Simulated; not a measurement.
## NiSi$_{3}$: single-point calculation

The run: single-point calculation of NiSi$_{3}$ (Pm-3m, 4 atoms in the cell). Method and program: DFT PBEsol, scalar-relativistic, plane waves, PAW, spin-polarised.

The structure was built on a prototype by a generator; it need not be a known phase.

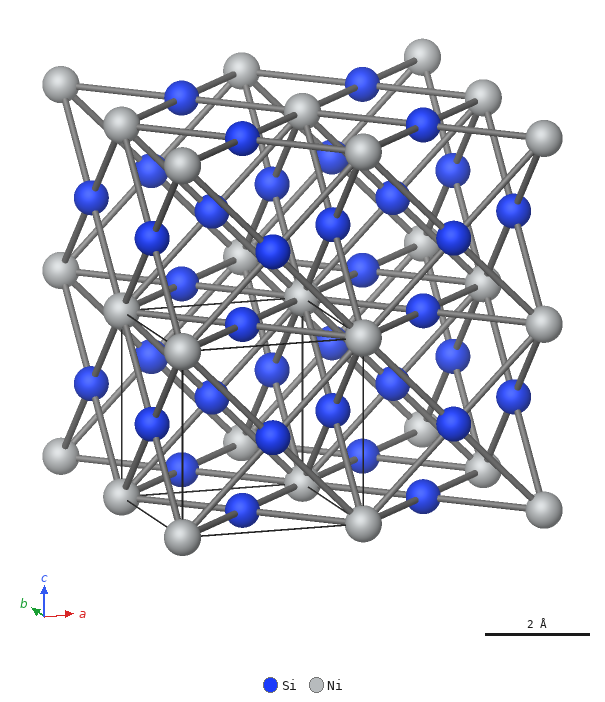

*The structure as given in the input (ball-and-stick view of the cell of the calculation, repeated 2 × 2 × 2, seen slightly off an axis).*

### The input
```yaml
crystal:
  lattice:
    - [3.6826300168, 0.0, 0.0]
    - [0.0, 3.6826300168, 0.0]
    - [0.0, 0.0, 3.6826300168]
  atoms:
    - { symbol: Si, position: [0.0, 0.5, 0.5] }
    - { symbol: Si, position: [0.5, 0.0, 0.5] }
    - { symbol: Si, position: [0.5, 0.5, 0.0] }
    - { symbol: Ni, position: [0.0, 0.0, 0.0], spin: 1.0 }
basis:
  ecutwfc: 420
kpoints:
  mp_grid: { grid: [6, 6, 6] }
hamiltonian:
  xc: pbesol
scf:
  occupations: { method: gaussian, width: 0.1 }
  lower_state_search: "off"
output:
  forces: true
  stress: true
  eigenvalues: true
  populations: true
magnetization:
  spin_polarized: true
```

Run on 1 thread of Intel Xeon (Sapphire Rapids), 32 GiB of memory available, shared host.

Launch command:
```bash
dft run input.yaml --threads 1 --pin off --max-ram 2560MiB --backend cpu --events-out ev --progress --plain --runs-dir out
```

### What the program printed
```
Engine: dft, x86_64-unknown-linux-gnu
Pseudopotentials: kind: paw
Pseudopotential: Si, paw, valence charge 4, recommended cutoff 420 eV (normal), Si.paw
Pseudopotential: Ni, paw, valence charge 18, recommended cutoff 420 eV (normal), Ni.paw
Functional definition: PBEsol
  exchange = pbesol_x
  correlation = pbesol_c
Crystal: 4 atoms, lattice volume = 49.943 Å³
Basis set: ecut = 420 eV, 949 PW (Γ), exchange–correlation on 50×50×50 points (8 copies of the dense FFT grid, shifted against one another)
Bands: 20, of which v1, the nominal top of the filled ones, is band 15 counted from 1 (14 counted from 0)
Symmetry: 48 space group operations
Space group: Pm-3m (ITA 221), of the structure as read, at distance tolerance 3.7e-5 Å
Magnetic group: BNS 221.92 (UNI 1594), of the structure as read, at distance tolerance 3.7e-5 Å
k-points: 20 of 216
Non-local potential: Si, projectors of the file, l = 0: 2, l = 1: 2, l = 2: 2
Non-local potential: Ni, projectors of the file, l = 0: 3, l = 1: 2, l = 2: 3, l = 3: 1
PAW form: soft (Blöchl's): semilocal exchange-correlation on the pseudo side does not see the compensation charge
PAW frozen core: Si, regenerated for the run's functional, and the local potential with it (the file was generated under x = pbe(κ = 0.804, μ = 0.2195149727645171), c = pbe(β = 0.06672455060314922))
PAW frozen core: Ni, regenerated for the run's functional, and the local potential with it (the file was generated under x = pbe(κ = 0.804, μ = 0.2195149727645171), c = pbe(β = 0.06672455060314922))
PAW one-centre angular grid: Si, 110 points (default); XC on 64 Gauss nodes
PAW one-centre angular grid: Ni, 590 points (default); XC on 64 Gauss nodes
Initial density: superposition of atomic densities (chi_scale 0.1, normalization cell)
Starting moments: Σ|m| = 1 μB on 1 of 4 sites
Initial wavefunctions: pseudopotential atomic-orbital guess
Functional: x = pbesol(κ = 0.804, μ = 0.12345679012345678), c = pbesol(β = 0.046)
SCF iter   1: F=—  HF=-7669.671955 eV  |F-HF|=—  |Δ(HF+E_count)|=         —  Δρ=1.10e-1 (↑1.77e-2 ↓1.10e-1)  dr2=6.84e0  dr2_m=1.18e0  M=0.149 μB ∫|m|=0.206 μB  β_m=0.30  ethr=3.10e-3  ⟨swp⟩=6.0  Hψ=3857  notcnv=0
preconditioner: auto → Kerker (q_TF=auto, 2.506 Å⁻¹)  [metal: Δε(μ)=0.032 eV  Ē_g=8.220 eV  σ=0.100 eV  W_gap=0.18  n_scr=18 (ndim 8)  ℏωp=24.6 eV  f_vac=0.000  D(μ)=1.76/eV (n_scr^D=18)]
spin=Collinear: Kerker preconditioning applied to the charge; magnetization (m = ρ↑ − ρ↓) channel mixes plain (no charge-response kernel on spin).
SCF iter   2: F=—  HF=-7669.237175 eV  |F-HF|=—  |Δ(HF+E_count)|=   4.35e-1  Δρ=6.26e-2 (↑6.26e-2 ↓1.58e-2)  dr2=1.16e0  dr2_m=4.22e-1  M=0.167 μB ∫|m|=0.324 μB  β_m=0.30  ethr=3.10e-3  ⟨swp⟩=2.5  Hψ=1896  notcnv=0  defer=22
SCF iter   3: F=—  HF=-7669.076717 eV  |F-HF|=—  |Δ(HF+E_count)|=   1.60e-1  Δρ=4.17e-2 (↑1.79e-2 ↓4.17e-2)  dr2=7.49e-1  dr2_m=3.53e-1  M=0.110 μB ∫|m|=0.212 μB  β_m=0.30  ethr=3.10e-3  ⟨swp⟩=2.0  Hψ=1520  notcnv=0  defer=21
SCF iter   4: F=—  HF=-7668.991099 eV  |F-HF|=—  |Δ(HF+E_count)|=   8.56e-2  Δρ=4.18e-2 (↑4.18e-2 ↓6.76e-3)  dr2=9.23e-1  dr2_m=1.52e-1  M=0.128 μB ∫|m|=0.234 μB  β_m=0.30  ethr=2.50e-3  ⟨swp⟩=2.1  Hψ=1320  notcnv=0  defer=21
SCF iter   5: F=—  HF=-7668.945961 eV  |F-HF|=—  |Δ(HF+E_count)|=   4.51e-2  Δρ=1.90e-2 (↑1.90e-2 ↓1.32e-2)  dr2=1.46e-2  dr2_m=1.18e-1  M=0.105 μB ∫|m|=0.176 μB  β_m=0.30  ethr=2.50e-3  ⟨swp⟩=1.9  Hψ=1248  notcnv=0  defer=23
SCF iter   6: F=—  HF=-7668.957286 eV  |F-HF|=—  |Δ(HF+E_count)|=   1.13e-2  Δρ=1.85e-2 (↑1.85e-2 ↓7.60e-3)  dr2=5.17e-2  dr2_m=7.74e-2  M=0.087 μB ∫|m|=0.151 μB  β_m=0.30  ethr=4.88e-5  ⟨swp⟩=1.6  Hψ=892  notcnv=0  defer=23
SCF iter   7: F=—  HF=-7668.956712 eV  |F-HF|=—  |Δ(HF+E_count)|=   5.74e-4  Δρ=1.30e-2 (↑8.80e-3 ↓1.30e-2)  dr2=5.98e-3  dr2_m=5.43e-2  M=0.074 μB ∫|m|=0.122 μB  β_m=0.30  ethr=4.88e-5  ⟨swp⟩=2.1  Hψ=1179  notcnv=0  defer=23
SCF iter   8: F=—  HF=-7668.960491 eV  |F-HF|=—  |Δ(HF+E_count)|=   3.78e-3  Δρ=1.01e-2 (↑7.76e-3 ↓1.01e-2)  dr2=1.89e-3  dr2_m=3.65e-2  M=0.062 μB ∫|m|=0.103 μB  β_m=0.30  ethr=1.99e-5  ⟨swp⟩=1.3  Hψ=834  notcnv=0  defer=23
SCF iter   9: F=—  HF=-7668.963100 eV  |F-HF|=—  |Δ(HF+E_count)|=   2.61e-3  Δρ=7.64e-3 (↑7.04e-3 ↓7.64e-3)  dr2=1.25e-4  dr2_m=2.47e-2  M=0.052 μB ∫|m|=0.087 μB  β_m=0.30  ethr=6.31e-6  ⟨swp⟩=1.5  Hψ=884  notcnv=0  defer=23
SCF iter  10: F=—  HF=-7668.964538 eV  |F-HF|=—  |Δ(HF+E_count)|=   1.44e-3  Δρ=6.28e-3 (↑5.85e-3 ↓6.28e-3)  dr2=6.97e-5  dr2_m=1.68e-2  M=0.043 μB ∫|m|=0.073 μB  β_m=0.30  ethr=4.18e-7  ⟨swp⟩=2.0  Hψ=1083  notcnv=0  defer=23
Mixer restart at iter 10: flushing history
spin-set hold released at iteration 10 (site moments contracting): the magnetisation degrees of freedom join the quasi-Newton model from the next iteration; the mixer history was flushed
SCF iter  11: F=—  HF=-7668.965511 eV  |F-HF|=—  |Δ(HF+E_count)|=   9.72e-4  Δρ=5.05e-3 (↑5.05e-3 ↓4.99e-3)  dr2=1.02e-6  dr2_m=1.15e-2  M=0.036 μB ∫|m|=0.061 μB  β_m=0.47  ethr=2.32e-7  ⟨swp⟩=2.0  Hψ=1174  notcnv=0  defer=23
SCF iter  12: F=—  HF=-7668.968129 eV  |F-HF|=—  |Δ(HF+E_count)|=   2.62e-3  Δρ=3.86e-3 (↑6.80e-4 ↓3.86e-3)  dr2=7.17e-3  dr2_m=1.18e-3  M=0.012 μB ∫|m|=0.021 μB  β_m=0.41  ethr=3.41e-9  ⟨swp⟩=3.9  Hψ=2168  notcnv=0  defer=23
SCF iter  13: F=—  HF=-7668.967651 eV  |F-HF|=—  |Δ(HF+E_count)|=   4.78e-4  Δρ=2.53e-4 (↑2.53e-4 ↓1.27e-4)  dr2=3.28e-5  dr2_m=7.32e-6  M=0.000 μB ∫|m|=0.003 μB  β_m=0.70  ethr=3.41e-9  ⟨swp⟩=3.6  Hψ=2232  notcnv=0  defer=23
SCF iter  14: F=—  HF=-7668.967668 eV  |F-HF|=—  |Δ(HF+E_count)|=   1.72e-5  Δρ=1.76e-4 (↑1.76e-4 ↓1.32e-4)  dr2=3.13e-5  dr2_m=1.10e-6  M=0.000 μB ∫|m|=0.001 μB  β_m=0.85  ethr=3.41e-9  ⟨swp⟩=2.0  Hψ=1411  notcnv=0  defer=23
SCF iter  15: F=—  HF=-7668.967668 eV  |F-HF|=—  |Δ(HF+E_count)|=   2.03e-7  Δρ=8.15e-6 (↑4.69e-6 ↓8.15e-6)  dr2=1.54e-8  dr2_m=1.48e-8  M=0.000 μB ∫|m|=0.000 μB  β_m=0.90  ethr=3.41e-9  ⟨swp⟩=2.0  Hψ=1372  notcnv=0  defer=23
SCF iter  16: F=—  HF=-7668.967668 eV  |F-HF|=—  |Δ(HF+E_count)|=   6.67e-8  Δρ=1.65e-5 (↑1.35e-5 ↓1.65e-5)  dr2=3.28e-7  dr2_m=2.27e-9  M=0.000 μB ∫|m|=0.000 μB  β_m=0.90  ethr=5.14e-11  ⟨swp⟩=2.0  Hψ=1388  notcnv=0  defer=23
iter 17 did not close the SCF: its close was put off for a magnetic moment that had not settled (scf_convergence_deferred on its scf_iter line)
SCF iter  17: F=-7668.967668 eV  HF=-7668.967668 eV  |F-HF|=7.08e-10  |Δ(HF+E_count)|=   2.46e-8  Δρ=1.11e-6 (↑1.11e-6 ↓7.16e-7)  dr2=1.16e-9  dr2_m=4.01e-11  M=0.000 μB ∫|m|=0.000 μB  β_m=0.95  ethr=5.14e-11  ⟨swp⟩=4.6  Hψ=3168  notcnv=0
SCF iter  18: F=-7668.967668 eV  HF=-7668.967668 eV  |F-HF|=3.18e-11  |Δ(HF+E_count)|=  2.46e-11  Δρ=1.99e-7 (↑1.99e-7 ↓1.51e-7)  dr2=4.36e-11  dr2_m=9.53e-13  M=0.000 μB ∫|m|=0.000 μB  ethr=3.87e-12  ⟨swp⟩=1.1  Hψ=1767  notcnv=0
WARN: the starting moments were not kept: the SCF closed with an absolute magnetisation of 9.2e-7 μB, where they sum to 1 μB in size (1 site). That is at most 0.1 of that sum. Measured as dr2_m measures the in/out step, that magnetisation stands 2.3e-13 eV from none, at or under the dr2_threshold of 1.0e-7 eV: it is no larger than a step whose dr2_m would equal this threshold. The system may hold no moment; this SCF shows only that its start led to no more than that. To try another start: raise the starting moments (crystal.atoms[].spin, magnetization.per_species, magnetization.initial_magnetization, or on a non-collinear deck that types none of these the spinor_matrix: blocks that start its atoms; where the total moment is fixed, keep their sum and leave initial_magnetization as it is; typed ones take the place of any that the run laid by itself, positive ones on a crystal's lanthanoids without a Hubbard term where scf.initial_density.shell_occupations: [] is typed) or, if the notice of its spin-set hold's release reads "site moments contracting" or "site moments show no strong build", lengthen the hold (scf.mixing.spin_hold: { on: { confirm: 4 } }). Each may lead to a state that holds a moment. A second SCF, from the converged charge density, with the starting moments and any scf.initial_density.shell_occupations laid on it anew, would have followed, and was not run: the deck does not ask for one (magnetization.retry_lost_moments is false, the default). To let it run, set magnetization.retry_lost_moments: true and run the deck again, where that key's refused combinations let it; where memory then withholds it, that run's warning says so.
SCF 1 converged in 18 iterations: F = -7668.967668 eV  dr2 = 4.36e-11
  greatest PAW one-centre occupation: 1.001 electrons in one spin orbital (limit 2), on the Ni atom at site 3 (counted from 0), in its partial waves of l = 1
SCF converged after 18 iterations
Magnetization: 0.0000 μB (15.0000 up, 15.0000 down)
Absolute magnetization: 0.0000 μB (∫|ρ↑−ρ↓|, with the PAW one-centre terms)
Spin contamination: 0.0000 ħ² per cell (⟨S²⟩ above its minimum at these occupations)
Per-site moments (μB) at R_I (Å): [(1.2721005487711085e-7, 1.074155221210669), (1.2721005506346598e-7, 1.074155221210669), (1.2721005490238305e-7, 1.074155221210669), (1.318312898114611e-7, 1.074155221210669)]
Free energy (F): -7668.967668 eV
Harris-Foulkes:  -7668.967668 eV  (|F-HF|=3.18e-11)
Internal energy: -7668.960040 eV  (E = F + TS)
E sigma→0 (E₀):  -7668.963854 eV
Entropy (-TS):   -0.007628 eV (-1.907 meV/atom)
Fermi energy:    13.507408 eV
--- Per-component energies (eV) ---
  E_band       = -281.705927
  E_kinetic    = 414.141216
  E_local      = -4954.949993  (includes V_loc(G=0)·N_el)
  E_nonlocal   = 716.326266
  E_hartree    = 2168.038438
  E_xc         = -253.770540
  E_vxc        = -256.617189  (∫ρ·V_xc dr)
  E_paw        = -3094.178857  (= ΣΔE_a)
  E_vpaw       = -536.684199  (= ΣTr[D̂ρ^β])
  E_aug_tail   = 0.000477  (compensation charges beyond the density's cutoff)
  E_ewald      = -2664.859018
  E_core_change = 0.291971  (= ΣΔE_core)
  E_smearing   = -0.007628  (= −TS)
  E_closure    = -0.000000  (closes the sum)
  Σ components = -7668.967668   (vs F -7668.967668, Δ=0.00e0)
--- Forces (eV/Å), atoms counted from 1 ---
  atom   1  Si     0.00000000    -0.00000000     0.00000000
  atom   2  Si     0.00000000     0.00000000     0.00000000
  atom   3  Si     0.00000000    -0.00000000     0.00000000
  atom   4  Ni    -0.00000000     0.00000000     0.00000000
  max |Σ_I F_I| component: 8.87e-31 eV/Å
--- Stress (GPa, compression-positive) ---
        0.463188       0.000000       0.000000
        0.000000       0.463188       0.000000
        0.000000       0.000000       0.463188
  P = ⅓ Tr σ = 0.4632 GPa (4.632 kbar)
--- Band table (eV; the first three rows and the last of 40) ---
  k-point 0 ↑: bands = ["-89.5218", "-50.0864", "-50.0864", "-50.0864", "-1.0646", "8.3720", "8.3720", "8.7930", "8.7930", "8.7930", "11.1793", "11.1793", "11.1793", "12.4357", "13.4674", "13.4674", "17.6633", "17.6633", "17.6633", "20.1829"]
  k-point 1 ↑: bands = ["-89.5218", "-50.0866", "-50.0864", "-50.0864", "-0.7727", "6.1309", "8.5957", "8.9003", "8.9003", "10.0372", "11.2056", "11.2590", "11.2590", "13.0087", "13.2143", "14.6810", "16.4840", "16.4840", "16.8773", "18.8660"]
  k-point 2 ↑: bands = ["-89.5218", "-50.0871", "-50.0864", "-50.0864", "0.0783", "3.7492", "9.1133", "9.1133", "9.1898", "10.9647", "11.2588", "11.6237", "11.6237", "12.4385", "13.0785", "14.4637", "14.4637", "15.9664", "16.7905", "18.2829"]
  k-point 19 ↓: bands = ["-89.5218", "-50.0872", "-50.0872", "-50.0872", "5.5347", "5.5347", "5.5347", "5.7739", "7.4399", "7.4399", "7.4399", "11.2387", "11.6709", "11.6709", "12.5404", "12.5404", "12.5404", "23.6781", "23.6781", "23.9910"]
--- Löwdin populations: 4 sites ---
  site symbol       q [e]    m [muB]
     0     Si      3.9729     0.0000
     1     Si      3.9729     0.0000
     2     Si      3.9729     0.0000
     3     Ni     17.5479     0.0000
  spilling = 0.017774 (of n_electrons = 30.000000)
```

### File populations.tsv
```
# site	symbol	l	j	q_up	q_dn
# orbitals = lowdin
# n_electrons = 30.000000
# spilling = 0.017774
0	Si	0_3S	-	0.684361	0.684360
0	Si	1_3P	-	1.302114	1.302114
1	Si	0_3S	-	0.684361	0.684360
1	Si	1_3P	-	1.302114	1.302114
2	Si	0_3S	-	0.684361	0.684360
2	Si	1_3P	-	1.302114	1.302114
3	Ni	0_3S	-	0.995448	0.995448
3	Ni	0_4S	-	0.318105	0.318105
3	Ni	1_3P	-	2.997905	2.997905
3	Ni	2_3D	-	4.462508	4.462508
```

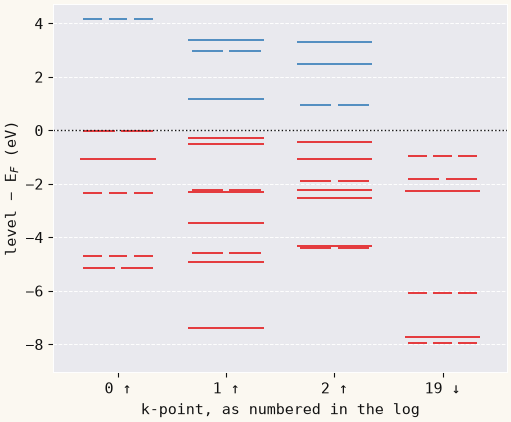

*Kohn–Sham levels near the Fermi level (dotted) at the few k-points that the log prints; levels within 0.02 eV of each other stand side by side.*

The system is metallic on the full mesh.

### Results in brief

```tsv
quantity	value
outcome	converged
space group (tolerance 0.01 Å)	Pm-3m (221)
electrons treated	30
free energy	−7668.9677 eV
Fermi energy	13.507 eV
gap on the k-point mesh	none (metallic)
net moment of the cell	0.00 μB
integrated absolute moment	0.00 μB
pressure	0.46 GPa
largest force (length of the vector)	under 0.001 eV/Å
wall time	3.6 s
peak memory	0.38 GiB
```

### Notes

The program warns: some starting moments were not kept.
